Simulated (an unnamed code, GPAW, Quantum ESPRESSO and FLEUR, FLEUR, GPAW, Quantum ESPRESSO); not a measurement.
# Cross-check of the magnetic orders of Eu

Aim: run the same typed orders of Eu in the unnamed code, GPAW, Quantum ESPRESSO and FLEUR, with one cell, functional, mesh and smearing, and see how far moments and energies hang on the program.

Main program and level: unnamed code, GPAW, Quantum ESPRESSO and FLEUR; PBE with U = 6 eV on Eu, collinear spins, no spin–orbit coupling, Fermi–Dirac smearing of 0.05 eV.

The database entry behind the starting cell differs from later determinations by our own check (about 0.5 % long), so it need not match the best structure at ambient conditions.

## Step 1: The structure

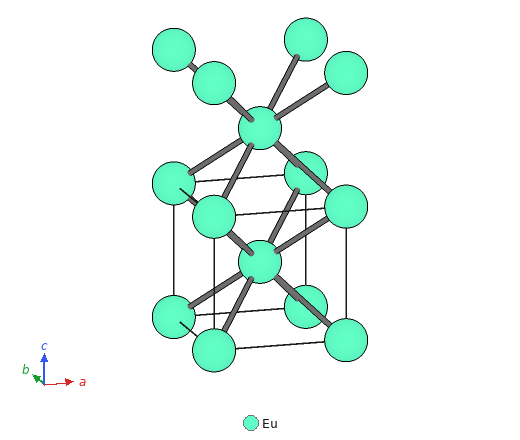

The cell as given, slightly off an axis (europium green). 1×1×2 cells are drawn. This picture shows the conventional cell, with its axes. Some periodic images of atoms are drawn too.

## Step 2: unnamed code (plane waves, PAW)

Plane waves with its own PAW files (soft_1), which freeze the core. Its search for a lower state at the end was switched off for all its runs here.

input.yaml

```yaml
crystal:
  lattice:
    - [-2.303, 2.303, 2.303]
    - [2.303, -2.303, 2.303]
    - [2.303, 2.303, -2.303]
  atoms:
    - { symbol: Eu, position: [0.0, 0.0, 0.0], spin: 7.0 }
magnetization:
  spin_polarized: true
kpoints:
  mp_grid: { grid: [10, 10, 10] }
hamiltonian:
  xc: pbe
  hubbard: { sites: [{ species: Eu, l: f, u_eff: 6.0 }] }
  pseudopotentials: { kind: paw, paw: { folder: soft_1 } }
scf:
  occupations: { method: fermi_dirac, width: 0.05 }
  lower_state_search: "off"
checkpoint:
  write: ground.run
  compress: false
  write_wavefunctions: false
  write_every: 100000
```

Command:

```
dft run input.yaml --threads 4 --pin off --max-ram 8192MiB --backend cpu --events-out ev --progress --plain --runs-dir out
```

Numbers of over 12 decimals in the logs are rounded to 6 here.

Log:

```text
Eu: projections on atomic orbitals take those of the free atom [Kr 4d10] 4f7 5s2 5p6 5d0 6s2, of charge +0.00 (hamiltonian.pseudopotentials.projection_atoms); the dataset's partial waves leave at most 1.1e-3 of an orbital's norm unspanned inside its sphere
Engine: dft, aarch64-unknown-linux-gnu
Pseudopotentials: kind: paw
Pseudopotential: Eu, paw, valence charge 17, recommended cutoff 420 eV (normal), soft_1/Eu.paw
Functional definition: PBE
  parameter kappa = 0.804
  parameter beta = 0.066725
  exchange = pbe_x(kappa = kappa, mu = beta*pi^2/3)
  correlation = pbe_c(beta = beta)
Crystal: 1 atoms, lattice volume = 48.859 Å³
Basis set: ecut = 420 eV, 959 PW (Γ)
Bands: 16, of which v1, the nominal top of the filled ones, is band 9 counted from 1 (8 counted from 0)
Symmetry: 48 space group operations
Space group: Im-3m (ITA 229), of the structure as read, at distance tolerance 3.7e-5 Å
Magnetic group: BNS 229.140 (UNI 1642), of the structure as read, at distance tolerance 3.7e-5 Å
k-points: 47 of 1000
Non-local potential: Eu, projectors of the file, l = 0: 3, l = 1: 2, l = 2: 2, l = 3: 3
PAW form: soft (Blöchl's): semilocal exchange-correlation on the pseudo side does not see the compensation charge
PAW one-centre angular grid: Eu, 590 points (default); XC on 64 Gauss nodes
Initial density: superposition of atomic densities (chi_scale 0.1, normalization cell)
Starting moments: Σ|m| = 7 μB on 1 of 1 site
Initial wavefunctions: pseudopotential atomic-orbital guess
Functional: x = pbe(κ = 0.804, μ = 0.219515), c = pbe(β = 0.066725)
[...]
SCF iter  17: F=-8766.735403 eV  HF=-8766.735403 eV  |F-HF|=6.73e-9  |Δ(HF+E_count)|=   8.62e-7  Δρ=1.90e-6 (↑1.90e-6 ↓1.74e-6)  dr2=9.85e-10  dr2_m=1.24e-9  M=7.401 μB ∫|m|=7.401 μB  ethr=1.01e-10  ⟨swp⟩=1.4  Hψ=4267  notcnv=0
SCF 1 converged in 17 iterations: F = -8766.735403 eV  dr2 = 9.85e-10
[...]
SCF converged after 17 iterations
an eigenvalue changed by more than its tolerance at an iteration that met the thresholds in force, so the SCF went on 1 time: the last check found none over its tolerance
Magnetization: 7.4015 μB (12.2007 up, 4.7993 down)
Absolute magnetization: 7.4015 μB (∫|ρ↑−ρ↓|, with the PAW one-centre terms)
Spin contamination: 0.0050 ħ² per cell (⟨S²⟩ above its minimum at these occupations)
Per-site moments (μB) at R_I (Å): [(7.159235, 1.645427)]
Free energy (F): -8766.735403 eV
Harris-Foulkes:  -8766.735403 eV  (|F-HF|=6.73e-9)
Internal energy: -8766.723867 eV  (E = F + TS)
E sigma→0 (E₀):  -8766.729635 eV
Entropy (-TS):   -0.011537 eV (-11.537 meV/atom)
Fermi energy:    7.543237 eV
--- Per-component energies (eV) ---
  E_band       = -87.646656
  E_kinetic    = 288.385824
  E_local      = -2444.677216  (includes V_loc(G=0)·N_el)
  E_nonlocal   = 683.934579
  E_hartree    = 964.152342
  E_xc         = -143.745289
  E_vxc        = -167.373737  (∫ρ·V_xc dr)
  E_hubbard    = 0.051160  (on-site DFT+U / exact-exchange correction)
  E_vhub       = -20.852121  (the Hubbard potential's part of the band-sum identity)
  E_paw        = -6470.810822  (= ΣΔE_a)
  E_vpaw       = -355.370097  (= ΣTr[D̂ρ^β])
  E_aug_tail   = -0.000000  (compensation charges beyond the density's cutoff)
  E_ewald      = -1644.014444
  E_smearing   = -0.011537  (= −TS)
  E_closure    = 0.000000  (closes the sum)
  Σ components = -8766.735403   (vs F -8766.735403, Δ=0.00e0)
Occupation matrices written to <dir>
```

Elapsed: 2.8 s, on 4 threads of Arm Neoverse V1, shared host; peak memory 0.34 GiB.

Site moment by atom:

```
atom  site moment (μB)
 Eu1              7.16
```

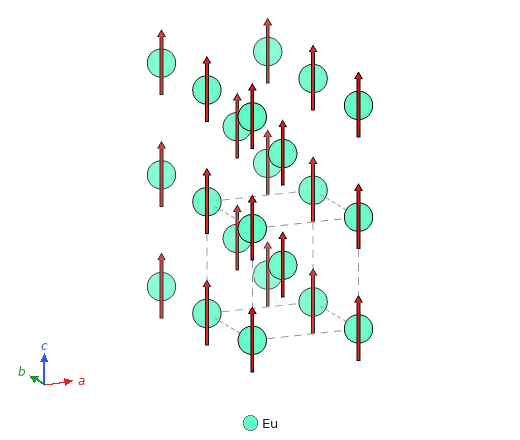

Site moment as arrows, the longest 7.16 μB. Up and down stand for the sign. Arrows give size and sign along the axis of quantisation, drawn up and down the page. 1×2×2 conventional cells are drawn. Some periodic images of atoms are drawn too.

The run ends ferromagnetic, with a net moment of 7.40 μB a cell.

## Step 3: GPAW: the parallel start

Plane waves with the program's own PAW setups, which fix its choice of frozen core and projectors.

order1.py

```python
import json
import numpy as np
from ase import Atoms
from ase.parallel import paropen, parprint
from gpaw import GPAW

atoms = Atoms(['Eu'],
    cell=[[-2.303, 2.303, 2.303],
         [2.303, -2.303, 2.303],
         [2.303, 2.303, -2.303]],
    scaled_positions=[[0.0, 0.0, 0.0]],
    pbc=True,
    magmoms=[7.0])
atoms.calc = GPAW(mode={'name': 'pw', 'ecut': 700},
    xc='PBE',
    kpts={'size': (10, 10, 10), 'gamma': True},
    occupations={'name': 'fermi-dirac', 'width': 0.05},
    convergence={'density': 1e-05, 'energy': 1e-05},
    maxiter=200,
    setups={'Eu': ':f,6.0'},
    symmetry={'tolerance': 1e-4},
    txt='order1.txt')
e = atoms.get_potential_energy(force_consistent=True)
res = {'free_energy': e, 'energy_sigma0': atoms.get_potential_energy(), 'fermi_energy': atoms.calc.get_fermi_level()}
res['moments'] = atoms.get_magnetic_moments().tolist()
res['total'] = atoms.get_magnetic_moment()
parprint('site moments (muB):', np.round(res['moments'], 3))
parprint(f"total moment: {res['total']:.3f} muB")
parprint(f'free energy: {e:.6f} eV')
atoms.calc.write('order1.gpw')
n = atoms.calc.get_pseudo_density()
up, down = (atoms.calc.get_pseudo_density(spin=i) for i in (0, 1))
np.savez('grids.npz', density=n, spin=up - down)
with paropen('results.json', 'w') as f:
    json.dump(res, f)
```

Command:

```
OMP_NUM_THREADS=1 mpirun -n 4 gpaw python order1.py > order1.log
```

Log:

```text
site moments (muB): [6.849]
total moment: 7.347 muB
free energy: -9.875334 eV

--- order1.txt ---
Input parameters:
  mode=PW(ecut=700),
  convergence={'density': 1e-05, 'energy': 1e-05},
  kpts=MonkhorstPack(size=(10, 10, 10), gamma=True),
  maxiter=200,
  occupations=Occupations(name='fermi-dirac', width=0.05),
  setups={'Eu': ':f,6.0'},
  symmetry=Symmetry(tolerance=0.0001),
  xc=XC(name='PBE')

Diagonalizing LCAO Hamiltonian
Converting LCAO to pw mode

       Eu

Atoms  # Å, Bohr magnetons
|   | symbol |        x |        y |        z |    initial magnetic moments |
|---|--------|----------|----------|----------|-----------------------------|
| 0 |     Eu | 0.000000 | 0.000000 | 0.000000 | ( 0.0000,  0.0000,  7.0000) |

Number of symmetries: 48

BZ-sampling:
  Number of BZ points: 1000
  Number of IBZ points: 47

  Monkhorst-Pack size: [10, 10, 10]
  Monkhorst-Pack shift: [0.05, 0.05, 0.05]

Plane wave coefficients: 2093
Cutoff: 700.0 eV

Spin-components: 2 (collinear spins)
Bands:           19
Projectors:      8
Spin-degeneracy: 1
Datatype:        complex128

Parallelization:
  kpt:    4
  domain: 1
  band:   1

Density:
  Valence electrons: 17.0
  Components: 2
  Grid points: [25 25 25]
  Charge: 0.0  # |e|

Potential:
  Grid points: [25 25 25]

[... setups left out ...]
Reference energy: -295080.811612  # eV

convergence criteria:
- Maximum integral of absolute [dens]ity change: 1e-05 electrons / valence electron
- Maximum [total energy] change in last 3 cyles: 1e-05 eV / valence electron
- Maximum integral of absolute [eigenst]ate change: 4e-08 eV^2 / valence electron
maximum number of iterations: 200

[...]
|iter:   8|   -9.869909 | -4.73 | -3.08 |  +7.3451|
|iter:   9|   -9.869905c| -6.32 | -4.01 |  +7.3468|
|iter:  10|   -9.869904c| -7.61c| -4.51 |  +7.3473|
|iter:  11|   -9.869904c| -8.20c| -5.29c|  +7.3473|

Converged in 11 steps
Energy contributions relative to reference atoms: (reference = -295080.811612)

Energy contributions:
  Kinetic:          41.310022
  Coulomb:         -34.594345
  Zero:             -0.615131
  External:          0.000000
  Xc:              -15.965019
  Entropy:          -0.010860
  Spinorbit:         0.000000
  ----------------------------
  Free energy:      -9.875334
  Extrapolated:     -9.869904

dipole moment: (-12.626088, -12.626088, -12.626088)  # |e|*Ang

Total magnetic moment: (0.000000, 0.000000, 7.347312)

Local magnetic moments
|        x |        y |        z |
|----------|----------|----------|
| 0.000000 | 0.000000 | 6.848699 |  # Eu   0

Fermi level: 5.487
Eigenvalues  # (at kpt = [0.000, 0.000, 0.000])
| band index |      eig [eV] | occ [0-1] |      eig [eV] | occ [0-1] |
|------------|---------------|-----------|---------------|-----------|
|          0 |       -35.469 |     1.000 |       -32.275 |     1.000 |
|          1 |       -14.304 |     1.000 |       -11.903 |     1.000 |
|          2 |       -14.304 |     1.000 |       -11.903 |     1.000 |
|          3 |       -14.304 |     1.000 |       -11.903 |     1.000 |
|          4 |         1.373 |     1.000 |         1.966 |     1.000 |
[...]
|         13 |         7.424 |     0.000 |        14.115 |     0.000 |
|         14 |         7.424 |     0.000 |        14.115 |     0.000 |
|         15 |         8.888 |     0.000 |        14.115 |     0.000 |
|        ... |               |           |               |           |
|         18 |        14.132 |     0.000 |        16.584 |     0.000 |

No gap
No difference between direct/indirect transitions
```

The run ends ferromagnetic, with a net moment of 7.35 μB a cell, -0.054 μB from the unnamed code.

## Step 4: Quantum ESPRESSO (plane waves, pseudopotentials)

Plane waves with published pseudopotentials, named in the input.

pw.in

```
&CONTROL
  calculation = 'scf'
  prefix = 'pwscf'
  outdir = './tmp'
  pseudo_dir = './pseudo'
  disk_io = 'nowf'
/
&SYSTEM
  ibrav = 0
  celldm(1) = 8
  nat = 1
  ntyp = 1
  ecutwfc = 50
  ecutrho = 400
  nbnd = 18
  occupations = 'smearing'
  smearing = 'fd'
  degauss = 0.00367493
  nspin = 2
  starting_magnetization(1) = 0.4118
/
&ELECTRONS
  conv_thr = 2d-09
  electron_maxstep = 150
  mixing_beta = 0.3
/
ATOMIC_SPECIES
Eu    151.9640 Eu.paw.z_17.atompaw.wentzcovitch.v1.2.upf
CELL_PARAMETERS alat
  -0.5440049081266    0.5440049081266    0.5440049081266
   0.5440049081266   -0.5440049081266    0.5440049081266
   0.5440049081266    0.5440049081266   -0.5440049081266
ATOMIC_POSITIONS crystal
Eu      0.0000000000    0.0000000000    0.0000000000
K_POINTS automatic
10 10 10 0 0 0
HUBBARD {atomic}
U Eu-4f 6.0000
```

Command:

```
OMP_NUM_THREADS=1 mpirun -n 4 pw.x -nk 4 -in pw.in > pw.out
```

Log:

```text
Program PWSCF v.7.5 starts
     [... lines left out ...]
     number of atoms/cell      =            1
     [... lines left out ...]
     number of electrons       =        17.00
     number of Kohn-Sham states=           18
     kinetic-energy cutoff     =      50.0000  Ry
     charge density cutoff     =     400.0000  Ry
     scf convergence threshold =      2.0E-09
     [... lines left out ...]
     48 Sym. Ops., with inversion, found
     [... lines left out ...]
     number of k points=    47  Fermi-Dirac smearing, width (Ry)=  0.0037
     [... lines left out ...]
     iteration # 14     ecut=    50.00 Ry     beta= 0.30
     [... lines left out ...]
     Magnetic moment per site  (integrated on atomic sphere of radius R)
     atom   1 (R=0.389)  charge= 15.8040  magn=  7.1548
     [... lines left out ...]
     Tr[ns(  1)] (up, down, total) =   6.95001  0.00064  6.95065
     [... lines left out ...]
     the Fermi energy is     7.7657 ev
!    total energy              =    -642.51546537 Ry
     [... lines left out ...]
     estimated scf accuracy    <          7.4E-10 Ry
     smearing contrib. (-TS)   =      -0.00084340 Ry
     [... lines left out ...]
     total magnetization       =     7.39 Bohr mag/cell
     absolute magnetization    =     7.39 Bohr mag/cell
     convergence has been achieved in  14 iterations
   JOB DONE.
```

The run ends ferromagnetic, with a net moment of 7.39 μB a cell, -0.012 μB from the unnamed code.

[end of part 1 of 2]

[Logs and program files are shortened in this print: banners, set-up blocks, solver, clock and traceback lines can be left out without a mark of their own.]

[Logs are printed without paths, hosts, clocks, repeated set-up lines and the standing remarks that a program may print on its own settings, such as how far it seeks lower states.]

[Hosts, paths, dates, database ids (printed as entryN), source tags and the programs' standing remarks are cut or masked in the printed files.]

[Where a cell is said to come from a database of computed structures, the database is the Materials Project.]
